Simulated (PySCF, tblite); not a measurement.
# C₈H₁₅BF₂KO₈P: electronic excitations, NMR shifts

What do calculations give for the electronic excitations, NMR shifts of C₈H₁₅BF₂KO₈P (`CCOP(=O)(OCC)OCC.O=C1O[B-](F)(F)OC1=O.[K+]`)?

Computed with tblite 0.8.0 and PySCF 2.14.0 and routines of our own; the level stands in each step. Atoms count from 0.

## 1. The starting structure

36 atoms, charge 0, multiplicity 1; geometry from: force field, distance geometry or constructed start.

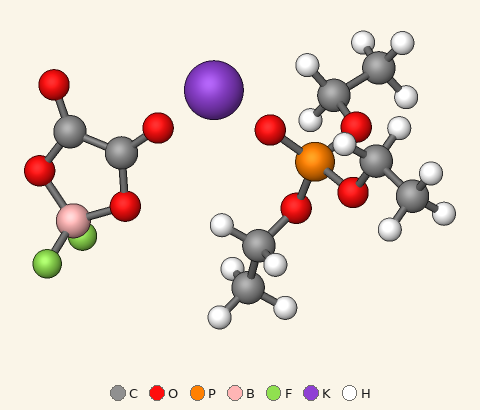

The starting geometry (carbon grey, oxygen red, phosphorus orange, boron pink, fluorine green, potassium purple, hydrogen white); sticks join atoms by distance alone.

## 2. Geometry optimisation with GFN2-xTB

Job settings and geometry (Å):

```
{"job": {"kind": "relax", "xc": "GFN2-xTB", "basis": "xTB"}, "charge": 0, "multiplicity": 1}
C     -2.178200     5.336100    -0.788500
C     -1.824300     3.919700    -1.173600
O     -0.532100     3.917700    -1.763900
P      0.009600     2.506600    -2.302300
O      0.004800     1.398800    -1.281200
O      1.453100     2.867800    -2.904700
C      2.476500     3.167900    -1.969100
C      3.738700     3.541400    -2.719500
O     -0.879200     2.227700    -3.608700
C     -0.624700     1.026700    -4.308700
C     -1.513600     0.976900    -5.537100
O     -1.184600    -1.122800    -0.978000
C     -1.967300    -1.861200    -1.624000
O     -2.057900    -1.868100    -3.011800
B     -3.104900    -2.882700    -3.388300
F     -2.512600    -3.935000    -4.198700
F     -4.201600    -2.246800    -4.093300
O     -3.582400    -3.457500    -2.077300
C     -2.881700    -2.816600    -1.064100
O     -3.034400    -3.054600     0.162300
K     -0.002300     0.003800     0.001500
H     -3.171300     5.378800    -0.318600
H     -2.181700     5.989100    -1.664000
H     -1.449200     5.747000    -0.093100
H     -1.804400     3.285000    -0.274300
H     -2.561700     3.517100    -1.870700
H      2.661200     2.291000    -1.338600
H      2.159400     3.998800    -1.327500
H      4.051700     2.717900    -3.374900
H      3.557100     4.406100    -3.361900
H      4.553200     3.775000    -2.031400
H      0.428800     0.996800    -4.608400
H     -0.833100     0.173900    -3.660300
H     -1.318300     1.836800    -6.181700
H     -2.565800     1.026700    -5.250500
H     -1.340700     0.062300    -6.107400
```

Command:

```console
OMP_NUM_THREADS=2 python large_run.py task.json out
```

The driver reads the jobs from task.json and runs them one after another.

Standard output:

```text
step      E/eV     max force
  0   -1935.06863    5.286
  1   -1935.90083    5.476
  2   -1936.10902    3.385
  3   -1936.26754    1.119
  4   -1936.31408    0.519
  5   -1936.34346    0.521
  6   -1936.35880    0.358
  7   -1936.36604    0.283
  8   -1936.37283    0.333
  9   -1936.38171    0.305
 10   -1936.38677    0.246
 11   -1936.39134    0.144
 12   -1936.39561    0.219
 13   -1936.40147    0.278
 14   -1936.40848    0.307
 15   -1936.41515    0.192
 16   -1936.42043    0.167
 17   -1936.42557    0.210
 18   -1936.43262    0.354
 19   -1936.44267    0.422
 20   -1936.45423    0.345
 21   -1936.46422    0.162
 22   -1936.47187    0.190
 23   -1936.47908    0.199
 24   -1936.48762    0.243
 25   -1936.49742    0.225
 26   -1936.50777    0.255
 27   -1936.51969    0.279
 28   -1936.53506    0.293
 29   -1936.55503    0.350
 30   -1936.55418    0.628
 31   -1936.58859    0.524
 32   -1936.60482    0.341
 33   -1936.63195    0.243
 34   -1936.64552    0.278
 35   -1936.66273    0.295
 36   -1936.67545    0.240
 37   -1936.68796    0.243
 38   -1936.69833    0.244
 39   -1936.71033    0.240
 40   -1936.72490    0.248
 41   -1936.74228    0.301
 42   -1936.76180    0.308
 43   -1936.79064    0.305
 44   -1936.81909    0.314
 45   -1936.84583    0.331
 46   -1936.87129    0.325
 47   -1936.89469    0.251
 48   -1936.91138    0.226
 49   -1936.92155    0.205
 50   -1936.93043    0.272
 51   -1936.94079    0.216
 52   -1936.96189    0.205
 53   -1936.97431    0.227
 54   -1936.99220    0.235
 55   -1937.00689    0.276
 56   -1937.02338    0.243
 57   -1937.04730    0.325
 58   -1937.06648    0.393
 59   -1937.09105    0.287
 60   -1937.11057    0.338
 61   -1937.13188    0.223
 62   -1937.14612    0.223
 63   -1937.16035    0.319
 64   -1937.17116    0.222
 65   -1937.18202    0.199
 66   -1937.19053    0.169
 67   -1937.19840    0.209
 68   -1937.20525    0.171
 69   -1937.21160    0.156
 70   -1937.21707    0.182
 71   -1937.22326    0.219
 72   -1937.23197    0.241
 73   -1937.24308    0.241
 74   -1937.25551    0.246
 75   -1937.26792    0.199
 76   -1937.27925    0.180
 77   -1937.28884    0.211
 78   -1937.29594    0.175
 79   -1937.30026    0.161
 80   -1937.30317    0.141
 81   -1937.30489    0.097
 82   -1937.30781    0.122
 83   -1937.30924    0.129
 84   -1937.31096    0.093
 85   -1937.31301    0.089
 86   -1937.31465    0.098
 87   -1937.31659    0.107
 88   -1937.31846    0.094
 89   -1937.32004    0.123
 90   -1937.32140    0.099
 91   -1937.32278    0.078
 92   -1937.32459    0.091
 93   -1937.32619    0.091
 94   -1937.32802    0.100
 95   -1937.32959    0.078
 96   -1937.33113    0.096
 97   -1937.33256    0.102
 98   -1937.33375    0.075
 99   -1937.33466    0.056
100   -1937.33545    0.062
101   -1937.33626    0.060
102   -1937.33714    0.056
103   -1937.33804    0.064
104   -1937.33902    0.072
105   -1937.34014    0.069
106   -1937.34138    0.072
107   -1937.34260    0.078
108   -1937.34373    0.072
109   -1937.34490    0.072
110   -1937.34631    0.092
111   -1937.34797    0.097
112   -1937.34967    0.091
113   -1937.35125    0.081
114   -1937.35281    0.082
115   -1937.35447    0.099
116   -1937.35627    0.092
117   -1937.35813    0.090
118   -1937.36009    0.098
119   -1937.36228    0.097
120   -1937.36455    0.136
121   -1937.36625    0.146
122   -1937.36788    0.121
123   -1937.36928    0.070
124   -1937.37109    0.086
125   -1937.37233    0.128
126   -1937.37428    0.131
127   -1937.37564    0.089
128   -1937.37709    0.077
129   -1937.37865    0.091
130   -1937.38012    0.123
131   -1937.38204    0.113
132   -1937.38417    0.094
133   -1937.38584    0.073
134   -1937.38747    0.094
135   -1937.38913    0.080
136   -1937.39067    0.081
137   -1937.39209    0.105
138   -1937.39397    0.152
139   -1937.39650    0.144
140   -1937.40063    0.080
141   -1937.40198    0.071
142   -1937.40424    0.073
143   -1937.40553    0.074
144   -1937.40664    0.065
145   -1937.40728    0.067
146   -1937.40800    0.059
147   -1937.40890    0.049
148   -1937.40978    0.057
149   -1937.41072    0.070
150   -1937.41182    0.077
151   -1937.41301    0.054
152   -1937.41418    0.060
153   -1937.41534    0.062
154   -1937.41669    0.095
155   -1937.41825    0.099
156   -1937.41984    0.075
157   -1937.42143    0.095
158   -1937.42320    0.111
159   -1937.42505    0.145
160   -1937.42761    0.129
161   -1937.43078    0.078
162   -1937.43293    0.084
163   -1937.43552    0.123
164   -1937.43838    0.138
165   -1937.44101    0.130
166   -1937.44290    0.132
167   -1937.44585    0.100
168   -1937.44932    0.096
169   -1937.45261    0.106
170   -1937.45646    0.114
171   -1937.45983    0.153
172   -1937.46304    0.137
173   -1937.46567    0.110
174   -1937.46840    0.091
175   -1937.47061    0.081
176   -1937.47223    0.077
177   -1937.47385    0.075
178   -1937.47545    0.064
179   -1937.47650    0.071
180   -1937.47767    0.092
181   -1937.47896    0.083
182   -1937.48246    0.081
183   -1937.48458    0.092
184   -1937.48778    0.082
185   -1937.49010    0.086
186   -1937.49263    0.092
187   -1937.49541    0.113
188   -1937.49848    0.124
189   -1937.50174    0.095
190   -1937.50417    0.100
191   -1937.50634    0.111
192   -1937.50866    0.080
193   -1937.51062    0.070
194   -1937.51240    0.076
195   -1937.51415    0.100
196   -1937.51610    0.094
197   -1937.51798    0.104
198   -1937.51970    0.074
199   -1937.52098    0.059
200   -1937.52218    0.070
201   -1937.52320    0.058
202   -1937.52433    0.065
203   -1937.52575    0.073
204   -1937.52750    0.078
205   -1937.52907    0.064
206   -1937.53016    0.060
207   -1937.53103    0.063
208   -1937.53187    0.056
209   -1937.53313    0.071
210   -1937.53399    0.087
211   -1937.53538    0.085
212   -1937.53687    0.073
213   -1937.53875    0.075
214   -1937.54063    0.069
215   -1937.54245    0.092
216   -1937.54419    0.078
217   -1937.54589    0.078
218   -1937.54734    0.078
219   -1937.54849    0.069
220   -1937.54948    0.066
221   -1937.55043    0.041
222   -1937.55116    0.038
223   -1937.55163    0.046
224   -1937.55198    0.034
225   -1937.55235    0.034
226   -1937.55284    0.034
227   -1937.55323    0.028
228   -1937.55353    0.030
229   -1937.55375    0.026
230   -1937.55400    0.028
231   -1937.55433    0.032
232   -1937.55479    0.039
233   -1937.55535    0.048
234   -1937.55598    0.048
235   -1937.55659    0.046
236   -1937.55709    0.049
237   -1937.55743    0.049
238   -1937.55772    0.046
239   -1937.55806    0.040
240   -1937.55852    0.042
241   -1937.55905    0.046
242   -1937.55953    0.041
243   -1937.55994    0.042
244   -1937.56032    0.035
245   -1937.56064    0.034
246   -1937.56092    0.032
247   -1937.56119    0.036
248   -1937.56152    0.035
249   -1937.56195    0.046
250   -1937.56241    0.044
251   -1937.56279    0.032
252   -1937.56313    0.032
253   -1937.56349    0.041
254   -1937.56390    0.039
255   -1937.56438    0.050
256   -1937.56480    0.053
257   -1937.56528    0.051
258   -1937.56581    0.051
259   -1937.56646    0.045
260   -1937.56708    0.064
261   -1937.56770    0.051
262   -1937.56824    0.043
263   -1937.56870    0.040
264   -1937.56916    0.046
265   -1937.56960    0.042
266   -1937.57004    0.038
267   -1937.57047    0.041
268   -1937.57099    0.044
269   -1937.57161    0.051
270   -1937.57235    0.052
271   -1937.57324    0.058
272   -1937.57430    0.068
273   -1937.57546    0.082
274   -1937.57645    0.054
275   -1937.57712    0.044
276   -1937.57756    0.041
277   -1937.57798    0.045
278   -1937.57859    0.041
279   -1937.57938    0.041
280   -1937.58025    0.057
281   -1937.58114    0.063
282   -1937.58207    0.058
283   -1937.58303    0.054
284   -1937.58398    0.046
285   -1937.58480    0.056
286   -1937.58545    0.066
287   -1937.58601    0.053
288   -1937.58667    0.046
289   -1937.58750    0.051
290   -1937.58844    0.060
291   -1937.58936    0.096
292   -1937.59023    0.062
293   -1937.59116    0.058
294   -1937.59210    0.063
295   -1937.59291    0.053
296   -1937.59355    0.071
297   -1937.59405    0.049
298   -1937.59446    0.042
299   -1937.59490    0.039
300   -1937.59536    0.039
301   -1937.59587    0.040
302   -1937.59625    0.034
303   -1937.59657    0.031
304   -1937.59694    0.031
305   -1937.59735    0.027
306   -1937.59768    0.032
307   -1937.59789    0.026
308   -1937.59803    0.032
309   -1937.59819    0.039
310   -1937.59835    0.038
311   -1937.59847    0.027
312   -1937.59855    0.017
```

Step by step:

```
step  energy from step 0 (eV)  largest force (eV/Å)
   0                   0.0000                5.2867
   1                  -0.8322                5.4761
   2                  -1.0404                3.3846
   3                  -1.1989                1.1181
   4                  -1.2455                0.5189
   5                  -1.2748                0.5214
   6                  -1.2902                0.3591
   7                  -1.2974                0.2836
   8                  -1.3042                0.3322
  35                  -1.5941                0.2951
  62                  -2.0775                0.2226
  89                  -2.2514                0.1226
 117                  -2.2895                0.0906
 144                  -2.3380                0.0655
 171                  -2.3912                0.1534
 198                  -2.4511                0.0736
 226                  -2.4842                0.0347
 253                  -2.4949                0.0411
 280                  -2.5116                0.0574
 308                  -2.5294                0.0318
 309                  -2.5296                0.0394
 310                  -2.5297                0.0377
 311                  -2.5298                0.0275
 312                  -2.5299                0.0170
```

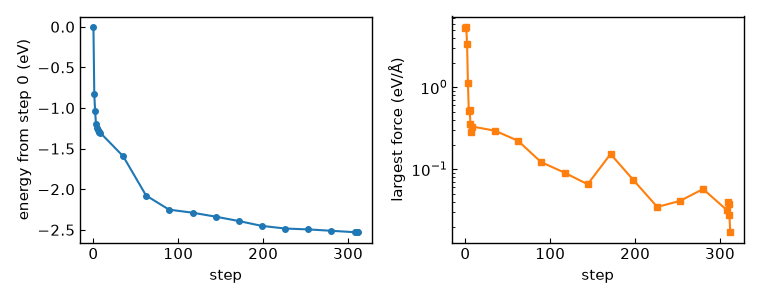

Energy and force, step by step.

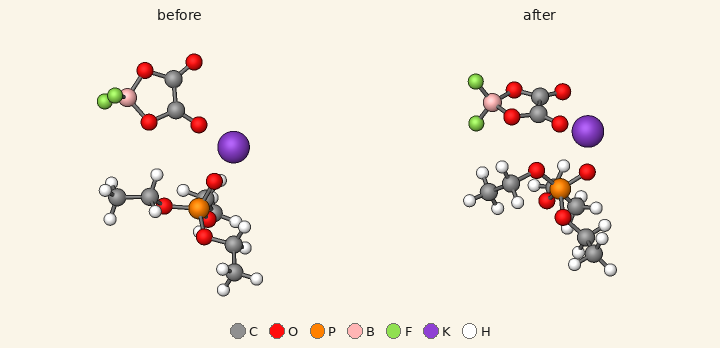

The geometry before (left) and after (right).

Close pairs (by a distance rule), those that changed most:

```
   bond  before (Å)  after (Å)  change (Å)
O19–K20       4.310      2.246      -2.064
C18–K20       4.169      2.717      -1.452
C12–K20       3.159      2.724      -0.435
O11–K20       1.904      2.264      +0.360
 P3–K20       3.402      3.085      -0.317
 O4–K20       1.895      2.193      +0.298
C12–O13       1.391      1.281      -0.109
O17–C18       1.389      1.280      -0.109
```

The final coordinates are the input of the step that follows.

## 3. Electronic excitations: TDA B3LYP/def2-SVP

Job settings and geometry (Å):

```
{"job": {"kind": "uv", "basis": "def2-SVP", "grid": 1, "kgrid": 0, "vcut": 1.5, "nstates": 8, "ntriplets": 3, "tda": true, "delta": ["ip_vertical", "ea_vertical"], "pop": true, "xc": "B3LYP"}, "charge": 0, "multiplicity": 1}
C     -1.787278     4.969839    -0.870744
C     -2.228238     3.686450    -1.552254
O     -1.216572     3.237794    -2.453858
P     -0.262560     2.019957    -2.058330
O     -0.201177     1.777602    -0.605721
O      1.112802     2.384476    -2.753398
C      1.914495     3.413425    -2.169859
C      3.365341     3.154564    -2.531697
O     -0.726374     0.728181    -2.824265
C     -0.579494     0.594266    -4.253410
C     -1.594579     1.425180    -5.012437
O      0.054531    -2.018677    -1.531308
C     -1.049738    -2.132426    -2.023342
O     -1.337952    -2.459600    -3.228176
B     -2.850208    -2.370632    -3.424577
F     -3.357683    -3.557334    -3.811268
F     -3.124331    -1.371117    -4.308510
O     -3.345720    -1.971216    -2.046975
C     -2.345590    -1.816397    -1.263297
O     -2.361785    -1.426102    -0.112837
K     -0.395461    -0.341653    -0.077683
H     -2.580210     5.333785    -0.223855
H     -1.559176     5.730053    -1.613691
H     -0.898344     4.780030    -0.274319
H     -2.424733     2.909116    -0.808736
H     -3.123456     3.852395    -2.157817
H      1.773983     3.403172    -1.084634
H      1.579848     4.378320    -2.563858
H      3.692380     2.207857    -2.109975
H      3.474329     3.109727    -3.612038
H      3.987930     3.955186    -2.142666
H      0.440515     0.875420    -4.525658
H     -0.734878    -0.468076    -4.450009
H     -1.454332     2.484302    -4.807975
H     -2.599799     1.125586    -4.726304
H     -1.470577     1.244428    -6.076672
```

Level: TDA B3LYP/def2-SVP, vertical, gas phase, core orbitals frozen in the response, virtual orbitals cut by energy.

Standard output:

```text
start: PBE on a coarse grid of 32123 points
cycle   1  E = -2078.0998786956  dE =  3.685e+00  |g| = 2.044e+00  |ddm| = 6.622e+00
cycle   2  E = -2074.7193940556  dE =  3.380e+00  |g| = 4.625e+00  |ddm| = 5.899e+00
cycle   3  E = -2078.6164254352  dE = -3.897e+00  |g| = 1.126e+00  |ddm| = 4.779e+00
cycle   4  E = -2078.8581939934  dE = -2.418e-01  |g| = 3.944e-01  |ddm| = 1.263e+00
cycle   5  E = -2078.8819859697  dE = -2.379e-02  |g| = 1.836e-01  |ddm| = 4.088e-01
cycle   6  E = -2078.8881858189  dE = -6.200e-03  |g| = 5.896e-02  |ddm| = 1.802e-01
cycle   7  E = -2078.8888159263  dE = -6.301e-04  |g| = 2.025e-02  |ddm| = 5.927e-02
cycle   8  E = -2078.8888920964  dE = -7.617e-05  |g| = 7.185e-03  |ddm| = 2.130e-02
final grid: 136500 points
cycle   9  E = -2080.8444008515  dE = -3.580e-03  |g| = 2.025e-01  |ddm| = 4.032e-01
cycle  10  E = -2080.8313940617  dE =  1.301e-02  |g| = 3.355e-01  |ddm| = 3.824e-01
cycle  11  E = -2080.8513810633  dE = -1.999e-02  |g| = 4.010e-02  |ddm| = 2.532e-01
cycle  12  E = -2080.8516759352  dE = -2.949e-04  |g| = 6.719e-03  |ddm| = 3.414e-02
cycle  13  E = -2080.8516862075  dE = -1.027e-05  |g| = 2.847e-03  |ddm| = 7.477e-03
cycle  14  E = -2080.8516852019  dE =  1.006e-06  |g| = 8.161e-04  |ddm| = 2.415e-03
cycle  15  E = -2080.8516889473  dE = -3.745e-06  |g| = 1.697e-04  |ddm| = 8.465e-04
cycle  16  E = -2080.8516858773  dE =  3.070e-06  |g| = 9.175e-05  |ddm| = 1.918e-04
converged SCF energy = -2080.8516858773
Vertical ionisation energy (delta-SCF) = 9.5972 eV   <S^2> = 0.754
Vertical electron affinity (delta-SCF) = -0.1205 eV   <S^2> = 0.750

Static polarisability (au): isotropic 136.710, principal 125.391 130.114 154.625

Singlet excitations
state   eV       nm        f      main configurations
  1   4.3557    284.6   0.00102   H->L 0.99
  2   5.2721    235.2   0.00001   H-1->L 0.83, H-2->L 0.15
  3   6.2027    199.9   0.00055   H->L+1 0.99
  4   6.4729    191.5   0.00624   H-4->L 0.35, H-2->L 0.34, H-3->L 0.20
  5   6.6151    187.4   0.00537   H-2->L 0.41, H-3->L 0.23, H-4->L 0.19
  6   6.7104    184.8   0.08458   H-3->L 0.39, H-4->L 0.37, H-8->L 0.15
  7   6.9239    179.1   0.00167   H-12->L 0.31, H-5->L 0.18, H-14->L 0.12
  8   7.0121    176.8   0.00156   H-5->L 0.56, H-12->L 0.19, H-7->L 0.10

Triplet excitations (Tamm-Dancoff, eV): 3.8215 4.7986 4.9612
```

Run time: 2.3 min. Hardware: 2 threads of Arm Neoverse V1, shared host; peak memory 1.5 GiB.

Frontier orbitals and where they lie:

```
orbital     eV                         atoms
 HOMO−4  -8.84     O2 23 %, O8 14 %, O4 10 %
 HOMO−3  -8.70  O17 21 %, O19 18 %, F15 10 %
 HOMO−2  -8.52  O11 22 %, O13 22 %, O19 17 %
 HOMO−1  -8.38  O11 28 %, O19 27 %, O13 14 %
   HOMO  -7.44  O11 31 %, O19 31 %, C18 10 %
   LUMO  -1.62  C12 24 %, C18 24 %, O11 14 %
 LUMO+1  -0.57                      K20 87 %
 LUMO+2   0.72             K20 54 %, H27 6 %
 LUMO+3   0.88     K20 50 %, H24 8 %, P3 6 %
```

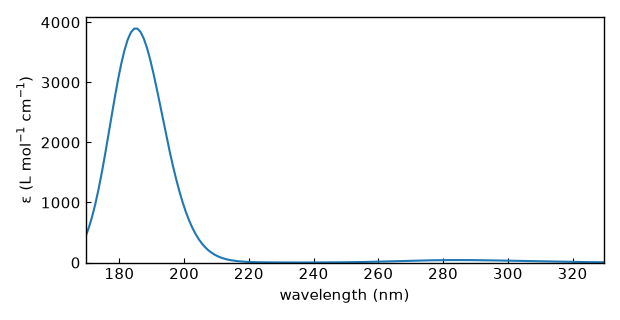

Absorption spectrum: each of the 8 states is a Gaussian band of 0.4 eV half-width at 1/e. Beyond the last state computed it falls off for lack of states.

Further results of this job:

```
           property  computed
  dipole moment (D)     11.64
polarisability (Å³)     20.26
 HOMO–LUMO gap (eV)      5.82
      −ε(HOMO) (eV)      7.44
```

(Continued in part 2 of 2.)
